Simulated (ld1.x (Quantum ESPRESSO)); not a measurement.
# Pseudopotential generation for At

System: astatine (At, Z = 85), core [Kr] 4d10 4f14, reference valence 5s2 5p6 5d10 6s2 6p5, valence charge 25.
Method: RRKJ potential, PBE, fully relativistic, made with ld1.x (Quantum ESPRESSO) 7.5.

Input:
```
 &input
   title='At', zed=85., rel=2, dft='PBE', iswitch=3,
   config='[Xe] 4f14 5d10 5f-2 6s2 6p5', rel_dist='average',
   nld=7, rlderiv=1.35, eminld=-16.0, emaxld=5.0, deld=0.04
 /
 &inputp
   pseudotype=2, tm=.false., rho0=0.01, lloc=0,
   nlcc=.false.,
   file_pseudopw='At.UPF', file_wfcaegen='ae.wfc', file_wfcncgen='nc.wfc', file_beta='beta', file_chi='chi'
 /
4
5P  2  1   6.00   0.00  1.00  1.00  0.0
5D  3  2  10.00   0.00  1.25  1.25  0.0
5F  4  3  -2.00   0.30  1.05  1.05  0.0
5S  1  0   2.00   0.00  1.00  1.00  0.0
 &test
   configts(1)='5s2 5p6 5d10 6s2 6p5'
 /
```

Hardware: 1 CPU thread, shared host.

Launched with:
```bash
ld1.x < At.in > At.out
```

Log:
```
     Program LD1 v.7.5
     --------------------------- All-electron run ----------------------------

     At
     dirac relativistic calculation

     atomic number is 85.00
     dft =PBE   lsd =0 sic =0 latt =0  beta=0.20 tr2=1.0E-14
     Exchange-correlation= PBE
                           (   1   4   3   4   0   0   0)
     mesh =1285 r(mesh) = 100.21809 a.u. xmin = -7.00 dx = 0.01250
     1 Ry =  13.60569312 eV, c = 137.03599908

     n l j   nl                  e(Ry)          e(Ha)          e(eV)
     Spin orbit split results
     1 0 0.5 1S 1( 2.00)     -7038.1034     -3519.0517    -95758.2750
     2 0 0.5 2S 1( 2.00)     -1274.6628      -637.3314    -17342.6703
     2 1 0.5 2P 1( 2.00)     -1225.5337      -612.7669    -16674.2355
     2 1 1.5 2P 1( 4.00)     -1034.3808      -517.1904    -14073.4684
     3 0 0.5 3S 1( 2.00)      -310.9351      -155.4675     -4230.4875
     3 1 0.5 3P 1( 2.00)      -288.7437      -144.3719     -3928.5583
     3 1 1.5 3P 1( 4.00)      -245.6500      -122.8250     -3342.2387
     4 0 0.5 4S 1( 2.00)       -73.2166       -36.6083      -996.1629
     4 1 0.5 4P 1( 2.00)       -63.4893       -31.7446      -863.8158
     4 1 1.5 4P 1( 4.00)       -52.7279       -26.3640      -717.4001
     3 2 1.5 3D 1( 4.00)      -209.6442      -104.8221     -2852.3544
     3 2 2.5 3D 1( 6.00)      -200.5862      -100.2931     -2729.1142
     5 0 0.5 5S 1( 2.00)       -13.6499        -6.8250      -185.7164
     5 1 0.5 5P 1( 2.00)       -10.1793        -5.0896      -138.4961
     5 1 1.5 5P 1( 4.00)        -7.9885        -3.9942      -108.6890
     4 2 1.5 4D 1( 4.00)       -36.9975       -18.4987      -503.3762
     4 2 2.5 4D 1( 6.00)       -34.9916       -17.4958      -476.0847
     4 3 2.5 4F 1( 6.00)       -14.4955        -7.2477      -197.2212
     4 3 3.5 4F 1( 8.00)       -14.0183        -7.0091      -190.7280
     5 2 1.5 5D 1( 4.00)        -3.0649        -1.5324       -41.6999
     5 2 2.5 5D 1( 6.00)        -2.7774        -1.3887       -37.7883
     6 0 0.5 6S 1( 2.00)        -1.4139        -0.7069       -19.2366
     6 1 0.5 6P 1( 1.67)        -0.6506        -0.3253        -8.8525
     6 1 1.5 6P 1( 3.33)        -0.4329        -0.2165        -5.8903
     Averaged results
     1 0     1S 1( 2.00)     -7038.1034     -3519.0517    -95758.2750
     2 0     2S 1( 2.00)     -1274.6628      -637.3314    -17342.6703
     2 1     2P 1( 6.00)     -1098.0985      -549.0492    -14940.3908
     3 0     3S 1( 2.00)      -310.9351      -155.4675     -4230.4875
     3 1     3P 1( 6.00)      -260.0146      -130.0073     -3537.6785
     4 0     4S 1( 2.00)       -73.2166       -36.6083      -996.1629
     4 1     4P 1( 6.00)       -56.3151       -28.1575      -766.2053
     3 2     3D 1(10.00)      -204.2094      -102.1047     -2778.4103
     5 0     5S 1( 2.00)       -13.6499        -6.8250      -185.7164
     5 1     5P 1( 6.00)        -8.7188        -4.3594      -118.6247
     4 2     4D 1(10.00)       -35.7939       -17.8970      -487.0013
     4 3     4F 1(14.00)       -14.2228        -7.1114      -193.5108
     5 2     5D 1(10.00)        -2.8924        -1.4462       -39.3529
     5 3     5F 1( 0.00)        -0.8079        -0.4040       -10.9924
     6 0     6S 1( 2.00)        -1.4139        -0.7069       -19.2366
     6 1     6P 1( 5.00)        -0.5055        -0.2528        -6.8777

     final scf error:  2.1E-15 reached in  29 iterations

     Etot =  -45855.292229 Ry,  -22927.646115 Ha, -623893.034136 eV

     Ekin =   54163.800661 Ry,   27081.900331 Ha,  736936.050169 eV
     Encl = -116706.351110 Ry,  -58353.175555 Ha,-1587870.798709 eV
     Eh   =   17518.687489 Ry,    8759.343745 Ha,  238353.885895 eV
     Exc  =    -831.429269 Ry,    -415.714635 Ha,  -11312.171491 eV

     normalization and overlap integrals

     s(1S/1S) =  1.000000  <r> =   0.0153  <r2> =    0.0003  r(max) =   0.0093
     s(2S/2S) =  1.000000  <r> =   0.0636  <r2> =    0.0049  r(max) =   0.0541
     s(2P/2P) =  1.000000  <r> =   0.0520  <r2> =    0.0034  r(max) =   0.0400
     s(2P/2P) =  1.000000  <r> =   0.0613  <r2> =    0.0046  r(max) =   0.0477
     s(3S/3S) =  1.000000  <r> =   0.1652  <r2> =    0.0314  r(max) =   0.1526
     s(3P/3P) =  1.000000  <r> =   0.1559  <r2> =    0.0284  r(max) =   0.1433
     s(3P/3P) =  1.000000  <r> =   0.1728  <r2> =    0.0347  r(max) =   0.1584
     s(4S/4S) =  1.000000  <r> =   0.3630  <r2> =    0.1489  r(max) =   0.3438
     s(4P/4P) =  1.000000  <r> =   0.3632  <r2> =    0.1503  r(max) =   0.3395
     s(4P/4P) =  1.000000  <r> =   0.3983  <r2> =    0.1803  r(max) =   0.3753
     s(3D/3D) =  1.000000  <r> =   0.1498  <r2> =    0.0263  r(max) =   0.1234
     s(3D/3D) =  1.000000  <r> =   0.1549  <r2> =    0.0280  r(max) =   0.1281
     s(5S/5S) =  1.000000  <r> =   0.7893  <r2> =    0.6974  r(max) =   0.7370
     s(5P/5P) =  1.000000  <r> =   0.8349  <r2> =    0.7844  r(max) =   0.7652
     s(5P/5P) =  1.000000  <r> =   0.9206  <r2> =    0.9539  r(max) =   0.8456
     s(4D/4D) =  1.000000  <r> =   0.4000  <r2> =    0.1847  r(max) =   0.3614
     s(4D/4D) =  1.000000  <r> =   0.4110  <r2> =    0.1948  r(max) =   0.3706
     s(4F/4F) =  1.000000  <r> =   0.4149  <r2> =    0.2044  r(max) =   0.3270
     s(4F/4F) =  1.000000  <r> =   0.4208  <r2> =    0.2102  r(max) =   0.3312
     s(5D/5D) =  1.000000  <r> =   1.1027  <r2> =    1.3963  r(max) =   0.9463
     s(5D/5D) =  1.000000  <r> =   1.1400  <r2> =    1.4939  r(max) =   0.9825
     s(6S/6S) =  1.000000  <r> =   1.9579  <r2> =    4.3236  r(max) =   1.7243
     s(6P/6P) =  1.000000  <r> =   2.3752  <r2> =    6.4682  r(max) =   1.9785
     s(6P/6P) =  1.000000  <r> =   2.7580  <r2> =    8.7754  r(max) =   2.2702

     ------------------------ End of All-electron run ------------------------

     --------------------- Generating NC pseudopotential ---------------------

      Generating local pot.: lloc=0, matching radius rcloc =   1.0000

     Fully relativistic calculation: |psi|^2

     Wfc 5P LC norm =  0.99925404 SC norm =  0.00074510 missing  0.00000087

     Wfc 5P LC norm =  0.99937089 SC norm =  0.00062406 missing  0.00000505

     Wfc 5D LC norm =  0.99955902 SC norm =  0.00044057 missing  0.00000041

     Wfc 5D LC norm =  0.99958498 SC norm =  0.00039745 missing  0.00001757

      Wfc   5P  rcut= 1.007  Estimated cut-off energy=      177.75 Ry
     l=   1 Node at 0.08913072
      This function has    1 nodes for 0 < r <    1.007

 %%%%%%%%%%%%%%%%%%%%%%%%%%%%%%%%%%%%%%%%%%%%%%%%%%%%%%%%%%%%%%%%%%%%%%%%%%%%%%
     Error in routine compute_phi (1):
     phi has nodes before r_c
 %%%%%%%%%%%%%%%%%%%%%%%%%%%%%%%%%%%%%%%%%%%%%%%%%%%%%%%%%%%%%%%%%%%%%%%%%%%%%%

     stopping ...
```

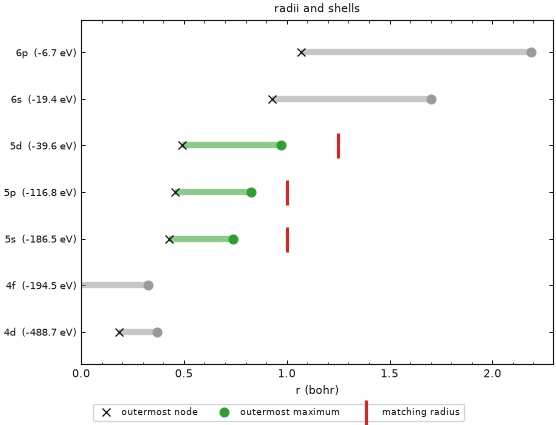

**Figure 1.** Outer shells of the all-electron reference atom: each bar runs from the outermost node (or the nucleus) to the outermost maximum of u(r); the tick is the radius chosen for the pseudo-wave. Shells without a tick have no pseudo-wave of their own. Levels, nodes and maxima are from ld1.x, scalar-relativistic.

- Radii against the shells: 5s: 1.00 bohr, outside the maximum; 5p: 1.00 bohr, outside the maximum; 5d: 1.25 bohr, outside the maximum.

What the run reported:

```
quantity                value
 outcome  ended with an error
```

What went wrong:

The generator stopped with the message “compute_phi: phi has nodes before r_c”. In words: the RRKJ expansion in Bessel functions gave a pseudo-wave with a node inside its radius.

Time and hardware: the run behind this lasted 0.19 s of wall time on one thread (processor not recorded).
